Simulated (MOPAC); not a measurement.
**Geometry relaxation, with input and output: CH4Cl2F2Si2 (part 1 of 2)**

CH4Cl2F2Si2, SMILES C[SiH](Cl)[Si](F)(F)Cl, computed with PM6-DH+, closed shell, dispersion DH+, in an applied electric field, COSMO solvent dichloromethane (MOPAC 23.2.5).

The run did not end well. The geometry: force field.

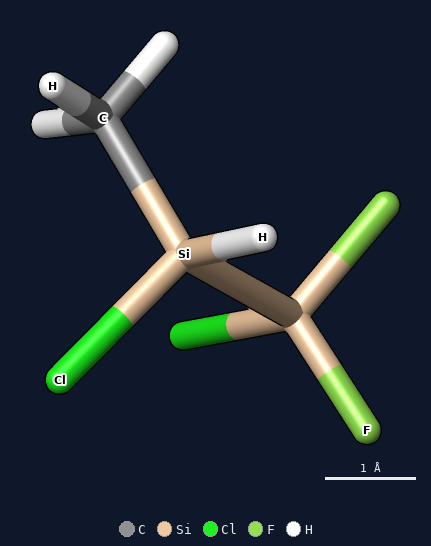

The input geometry (stick view, seen at a tilt). Bond lengths as drawn: Cl–Si 2.04 Å, C–H 1.06 to 1.11 Å, C–Si 1.80 Å, F–Si 1.55 to 1.65 Å, H–Si 1.51 Å and Si–Si 2.34 Å.

Input file (calc.py):
```python
from ase.calculators.mopac import MOPAC
from ase.optimize import BFGSLineSearch
from ase.io import read

atoms = read("mol.xyz")
calc = MOPAC(label="job", method="PM6-DH+", task="1SCF GRADIENTS EPS=8.93 FIELD=(0.5,0,1.5) AUX(PRECISION=6) THREADS=1", charge=0, relscf=0.01)
atoms.calc = calc
opt = BFGSLineSearch(atoms, trajectory="opt.traj")
done = opt.run(fmax=0.1, steps=150)
print("converged:", done)
energy = atoms.get_potential_energy()
print("energy / eV: %.6f" % energy)
print("final positions (A):")
for atom in atoms:
    print(f"{atom.symbol:2s} {atom.x:11.6f} {atom.y:11.6f} {atom.z:11.6f}")
```

File mol.xyz:
```
11

C     -1.128100    -0.832800    -0.921700
Si     0.360900    -0.796800     0.089200
Cl     1.894400    -1.399000    -1.114800
Si     0.780100     1.326000     0.968700
F     -0.548000     1.731300     1.862600
F      2.025500     1.373700     1.882900
Cl     0.927500     2.702600    -0.525900
H     -2.011700    -0.496200    -0.340800
H     -1.101300    -0.061200    -1.721800
H     -1.366200    -1.776300    -1.336300
H      0.232200    -1.828200     1.178500
```

Run on 1 thread of Arm Neoverse N1, 98 GiB of memory available, shared host.

Run as:
```bash
export ASE_MOPAC_COMMAND="mopac PREFIX.mop > /dev/null 2>&1"
python calc.py
```

Output:
```
Step[ FC]     Time          Energy          fmax
BFGSLineSearch:    0[  0] 18:00:31      -13.830643       5.3399
BFGSLineSearch:    1[  2] 18:00:31      -14.627282       1.0610
BFGSLineSearch:    2[  3] 18:00:31      -14.858483       1.5233
BFGSLineSearch:    3[  4] 18:00:31      -15.112222       2.3525
BFGSLineSearch:    4[  6] 18:00:31      -15.287713       1.2517
BFGSLineSearch:    5[  8] 18:00:31      -15.377688       1.0260
BFGSLineSearch:    6[ 10] 18:00:32      -15.504346       0.6188
BFGSLineSearch:    7[ 11] 18:00:32      -15.547694       1.0674
BFGSLineSearch:    8[ 12] 18:00:32      -15.598942       0.5998
BFGSLineSearch:    9[ 13] 18:00:32      -15.639111       0.5508
BFGSLineSearch:   10[ 14] 18:00:32      -15.669413       0.5343
BFGSLineSearch:   11[ 15] 18:00:32      -15.702993       0.5283
BFGSLineSearch:   12[ 16] 18:00:32      -15.734564       0.2749
BFGSLineSearch:   13[ 17] 18:00:32      -15.788165       0.6114
BFGSLineSearch:   14[ 18] 18:00:32      -15.854301       0.4726
BFGSLineSearch:   15[ 19] 18:00:32      -15.930085       0.5338
BFGSLineSearch:   16[ 20] 18:00:32      -15.990876       0.7483
BFGSLineSearch:   17[ 23] 18:00:33      -16.153303       1.0359
BFGSLineSearch:   18[ 25] 18:00:33      -16.337264       1.4417
BFGSLineSearch:   19[ 28] 18:00:33      -16.577464       2.9098
BFGSLineSearch:   20[ 30] 18:00:33      -16.803187       4.0372
BFGSLineSearch:   21[ 35] 18:00:34      -17.973532       3.0944
KeyError: 'final_hof'
```

Trajectory as extended XYZ (Å, eV, eV/Å), 22 frames, from step=0 to step=21:
```
11
Properties=species:S:1:pos:R:3:forces:R:3 step=0 energy=-13.83064
C    -1.1281   -0.8328   -0.9217    1.0831   1.8431   2.6419
Si    0.3609   -0.7968    0.0892    0.0268   0.1140  -0.6642
Cl    1.8944   -1.3990   -1.1148   -0.1574   0.3519   0.5847
Si    0.7801    1.3260    0.9687   -2.8183   0.5438  -4.5029
F    -0.5480    1.7313    1.8626    0.5008  -0.1484   0.4716
F     2.0255    1.3737    1.8829    2.3700  -0.0448   2.2190
Cl    0.9275    2.7026   -0.5259   -0.2998  -1.9283   1.5882
H    -2.0117   -0.4962   -0.3408   -0.4904  -0.0215  -0.1247
H    -1.1013   -0.0612   -1.7218   -0.1093   0.1283  -1.1132
H    -1.3662   -1.7763   -1.3363   -0.3498  -1.3594  -1.1504
H     0.2322   -1.8282    1.1785    0.2444   0.5212   0.0502
11
Properties=species:S:1:pos:R:3:forces:R:3 step=1 energy=-14.62728
C    -1.1010   -0.7867   -0.8557   -0.3506  -0.1298   0.0379
Si    0.3616   -0.7940    0.0726    0.4361   0.3323   0.0491
Cl    1.8905   -1.3902   -1.1002    0.0685   0.2227   0.3538
Si    0.7097    1.3396    0.8562    0.4385  -0.9407  -0.2204
F    -0.5355    1.7276    1.8744    0.3568  -0.1630   0.5611
F     2.0847    1.3726    1.9384   -0.5494  -0.0408   0.2223
Cl    0.9200    2.6544   -0.4862   -0.2555  -0.4126  -0.5219
H    -2.0240   -0.4967   -0.3439   -0.6329   0.0870  -0.0289
H    -1.1040   -0.0580   -1.7496   -0.0636  -0.2768  -0.4116
H    -1.3749   -1.8103   -1.3651    0.2385   0.7557  -0.1001
H     0.2383   -1.8152    1.1798    0.3136   0.5659   0.0586
11
Properties=species:S:1:pos:R:3:forces:R:3 step=2 energy=-14.85848
C    -1.1262   -0.7836   -0.8292    0.4653   1.0510   0.2871
Si    0.4046   -0.7603    0.0717   -1.4787  -0.0230  -0.3651
Cl    1.8958   -1.3653   -1.0604    0.5706  -0.0051  -0.2402
Si    0.7285    1.2519    0.7958   -0.2726   0.2486   1.0933
F    -0.4961    1.7103    1.9335    1.2096  -0.5100  -0.2356
F     2.0511    1.3682    1.9793   -0.6606  -0.1437  -0.0673
Cl    0.8923    2.5973   -0.5238   -0.2460  -0.4279  -0.5518
H    -2.0903   -0.4884   -0.3478    0.1344  -0.0825  -0.3025
H    -1.1112   -0.0841   -1.7996   -0.0979  -0.5614   0.3520
H    -1.3545   -1.7477   -1.3848    0.0221   0.0601  -0.2281
H     0.2712   -1.7551    1.1859    0.3537   0.3938   0.2583
11
Properties=species:S:1:pos:R:3:forces:R:3 step=3 energy=-15.11222
C    -1.1248   -0.6842   -0.7561   -2.0702   0.0513  -1.1163
Si    0.3473   -0.7072    0.0374    1.1676  -1.0359   0.6721
Cl    1.9536   -1.3244   -1.0151    0.0919   0.1305   0.0072
Si    0.7301    1.1313    0.7828    0.1657   2.2057  -0.3970
F    -0.3265    1.6378    2.0107    0.3335  -0.2729   0.3047
F     1.9440    1.3485    2.0446   -0.1140  -0.2479   0.1015
Cl    0.8253    2.4633   -0.6297   -0.2294  -1.1090   0.4307
H    -2.1880   -0.4819   -0.3806    0.7438  -0.0253  -0.4365
H    -1.1316   -0.1749   -1.8530   -0.1628  -0.0443   0.2299
H    -1.3200   -1.6432   -1.4389    0.0136   0.3271  -0.0217
H     0.3559   -1.6221    1.2184    0.0602   0.0206   0.2254
11
Properties=species:S:1:pos:R:3:forces:R:3 step=4 energy=-15.28771
C    -1.1771   -0.6436   -0.7595    0.4424  -0.6246  -0.3708
Si    0.3514   -0.7173    0.0419   -0.0809  -0.1587  -0.1470
Cl    1.9784   -1.3072   -1.0009   -0.0184   0.0466  -0.0145
Si    0.7332    1.1514    0.7730    0.3585   1.1743  -0.2437
F    -0.2542    1.6034    2.0435   -0.3032  -0.0675   0.6467
F     1.9019    1.3345    2.0692    0.2869  -0.2326   0.1518
Cl    0.7954    2.3862   -0.6563   -0.2220  -0.5044  -0.2345
H    -2.2002   -0.4809   -0.4049   -0.1178   0.2250  -0.0575
H    -1.1434   -0.2094   -1.8630   -0.2322   0.3073  -0.0761
H    -1.3080   -1.5993   -1.4590   -0.0852   0.1228  -0.0721
H     0.3878   -1.5748    1.2367   -0.0280  -0.2881   0.4178
11
Properties=species:S:1:pos:R:3:forces:R:3 step=5 energy=-15.37769
C    -1.1657   -0.6578   -0.7751   -0.4576  -0.2047  -0.0433
Si    0.3403   -0.7244    0.0338    0.5656   0.3080   0.4733
Cl    1.9868   -1.3006   -0.9986   -0.0728   0.0093   0.0353
Si    0.7513    1.2041    0.7677   -0.1016  -0.0414   0.6401
F    -0.2435    1.5893    2.0805   -0.0869  -0.0728   0.3406
F     1.8983    1.3201    2.0810    0.4411  -0.1716   0.1876
Cl    0.7765    2.3438   -0.6795   -0.2524   0.1153  -0.9877
H    -2.2106   -0.4705   -0.4143    0.3809   0.1129  -0.2081
H    -1.1571   -0.2078   -1.8681   -0.1703   0.3749  -0.2099
H    -1.3079   -1.5802   -1.4681   -0.1806  -0.3652  -0.3561
H     0.3970   -1.5727    1.2613   -0.0653  -0.0646   0.1283
11
Properties=species:S:1:pos:R:3:forces:R:3 step=6 energy=-15.50435
C    -1.1694   -0.6825   -0.7902    0.3521   0.0519  -0.3088
Si    0.3517   -0.7122    0.0501   -0.1546   0.3605   0.3876
Cl    1.9953   -1.2915   -0.9948   -0.1656   0.0592   0.1341
Si    0.7592    1.2780    0.8019   -0.1229  -0.1479  -0.4750
F    -0.2307    1.5631    2.1526    0.1078   0.0383   0.2039
F     1.9299    1.2878    2.1142    0.2165  -0.0112   0.0491
Cl    0.7323    2.2906   -0.7782   -0.2510  -0.5028   0.2590
H    -2.1976   -0.4489   -0.4427    0.1926   0.0429  -0.0526
H    -1.1884   -0.1799   -1.8890   -0.0478   0.0038   0.2541
H    -1.3225   -1.5867   -1.5088   -0.0827  -0.1485  -0.1644
H     0.4056   -1.5747    1.3054   -0.0444   0.2539  -0.2870
11
Properties=species:S:1:pos:R:3:forces:R:3 step=7 energy=-15.54769
C    -1.1489   -0.6882   -0.8389    0.3621   0.1014   0.8534
Si    0.3399   -0.6580    0.1042   -0.2983   0.0265  -1.0245
Cl    1.9960   -1.2712   -0.9711   -0.2974   0.1497   0.3887
Si    0.7683    1.3026    0.7960   -0.3355  -0.0962   0.4576
F    -0.1789    1.5326    2.2461    0.3899   0.0694  -0.3681
F     1.9455    1.2566    2.1477    0.0778   0.0629  -0.3139
Cl    0.6583    2.1748   -0.8559   -0.2026  -0.3427   0.3851
H    -2.1809   -0.4257   -0.4778    0.3327  -0.1028  -0.0526
H    -1.2224   -0.1750   -1.8832    0.0978   0.2697  -0.3946
H    -1.3344   -1.5790   -1.5632    0.0482  -0.1881  -0.0602
H     0.4228   -1.5263    1.3166   -0.1746   0.0503   0.1291
11
Properties=species:S:1:pos:R:3:forces:R:3 step=8 energy=-15.59894
C    -1.1399   -0.6963   -0.8260    0.3742   0.2721  -0.3817
Si    0.3390   -0.6292    0.0761   -0.3325  -0.2777   0.1658
Cl    1.9705   -1.2481   -0.9262    0.2547  -0.0694  -0.1049
Si    0.7662    1.2960    0.8166   -0.2645  -0.1206   0.0381
F    -0.1298    1.5258    2.2719   -0.1618   0.1720  -0.0248
F     1.9461    1.2478    2.1366    0.5644   0.0116  -0.1138
Cl    0.6070    2.0899   -0.8599   -0.1829  -0.0774   0.2155
H    -2.1506   -0.4215   -0.4976   -0.2863   0.0027   0.1749
H    -1.2305   -0.1574   -1.9052    0.1222  -0.1675   0.1106
H    -1.3318   -1.5721   -1.5880    0.1002   0.0280   0.0369
H     0.4191   -1.4917    1.3224   -0.1877   0.2261  -0.1165
11
Properties=species:S:1:pos:R:3:forces:R:3 step=9 energy=-15.63911
C    -1.1230   -0.6915   -0.8474   -0.3248   0.2230  -0.1076
Si    0.3335   -0.6538    0.0695   -0.1095   0.2133   0.2085
Cl    1.9672   -1.2517   -0.9199    0.3774  -0.1221  -0.1612
Si    0.7424    1.2747    0.8462    0.3275  -0.1230  -0.4254
F    -0.1525    1.5559    2.2454   -0.0908   0.1323   0.4793
F     2.0002    1.2566    2.0993   -0.0234   0.0152  -0.0939
Cl    0.5924    2.0934   -0.8155   -0.2130  -0.0611   0.0858
H    -2.1457   -0.4274   -0.4803    0.0925  -0.0686  -0.0402
H    -1.2112   -0.1499   -1.9053    0.0863  -0.0364  -0.0611
H    -1.3223   -1.5813   -1.5764    0.0470  -0.0757  -0.0813
H     0.3843   -1.4818    1.3048   -0.1693  -0.0968   0.1973
11
Properties=species:S:1:pos:R:3:forces:R:3 step=10 energy=-15.66941
C    -1.1332   -0.6631   -0.8601    0.0382  -0.2922  -0.3443
Si    0.3105   -0.6450    0.0689    0.5031  -0.0990   0.1501
Cl    2.0018   -1.2549   -0.9168   -0.0979   0.0222   0.2161
Si    0.7529    1.2521    0.8473   -0.1312   0.1568   0.3467
F    -0.1460    1.5740    2.2888    0.4540  -0.0560  -0.1045
F     2.0301    1.2545    2.0742   -0.1275  -0.0109  -0.0570
Cl    0.5412    2.0543   -0.8072   -0.1718   0.0881  -0.1435
H    -2.1394   -0.4324   -0.4827   -0.3328   0.0532   0.0292
H    -1.1989   -0.1499   -1.9252    0.0017   0.0307  -0.1347
H    -1.3091   -1.5820   -1.5910    0.0413   0.1709   0.0448
H     0.3555   -1.4644    1.3244   -0.1771  -0.0636  -0.0029
11
Properties=species:S:1:pos:R:3:forces:R:3 step=11 energy=-15.70299
C    -1.1228   -0.6511   -0.8930   -0.1757  -0.1601   0.2600
Si    0.3143   -0.6264    0.0798   -0.0951  -0.2185  -0.1786
Cl    2.0290   -1.2448   -0.8839   -0.1585   0.0282   0.3091
Si    0.7469    1.2564    0.8645   -0.1078   0.3056  -0.3168
F    -0.0702    1.5681    2.3552    0.1853   0.0108  -0.0122
F     2.0483    1.2390    2.0684    0.0182   0.0088  -0.0827
Cl    0.4523    1.9709   -0.8397   -0.0056   0.0292   0.4583
H    -2.1627   -0.4246   -0.4979    0.4490  -0.1003  -0.2596
H    -1.2016   -0.1497   -1.9622    0.0091   0.0059  -0.0618
H    -1.2968   -1.5633   -1.6252    0.0389   0.1271   0.0379
H     0.3285   -1.4315    1.3545   -0.1578  -0.0367  -0.1536
11
Properties=species:S:1:pos:R:3:forces:R:3 step=12 energy=-15.73456
C    -1.1170   -0.6695   -0.9000    0.1071   0.2331   0.0988
Si    0.3072   -0.6292    0.0851   -0.0813  -0.1140  -0.1890
Cl    2.0265   -1.2469   -0.8558   -0.0541   0.0077   0.2533
Si    0.7378    1.2641    0.8657    0.0933   0.1014  -0.0193
F    -0.0441    1.5761    2.3712    0.1167   0.0274   0.0409
F     2.0658    1.2375    2.0496   -0.0721   0.0156  -0.1436
Cl    0.4232    1.9735   -0.8234   -0.0509   0.1530   0.1583
H    -2.1395   -0.4288   -0.5154    0.0374  -0.0377  -0.1068
H    -1.1981   -0.1442   -1.9727    0.0331  -0.1140   0.0726
H    -1.2918   -1.5567   -1.6296   -0.0007  -0.1719  -0.1734
H     0.2950   -1.4328    1.3459   -0.1286  -0.1006   0.0084
```

Timing: the MOPAC run behind this (11 atoms in its input) lasted 90 s of wall time on one thread of Arm Neoverse N1. The machine was shared, so the time is rough.
